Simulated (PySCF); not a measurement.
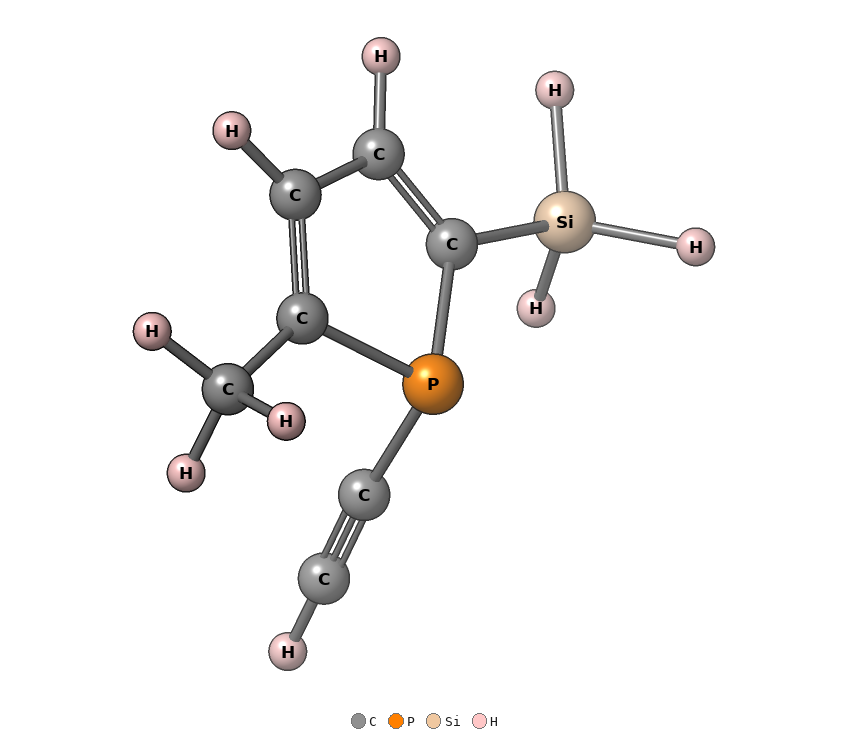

Orthographic view. Distant atoms are faded towards the background colour. Computed geometry: PBE0-D3(BJ)/def2-SVP optimisation. No frequency run is at hand to confirm it as a minimum.

Give the standard InChI.

InChI=1S/C7H9PSi/c1-3-8-6(2)4-5-7(8)9/h1,4-5H,2,9H3/t8-/m1/s1

The PBE0-D3(BJ)/def2-SVP geometry optimisation behind this (18 atoms in its input) took 2 min of wall time on one thread of Arm Neoverse V1, with a peak memory of 0.75 GiB. The host was shared, so the time is rough.
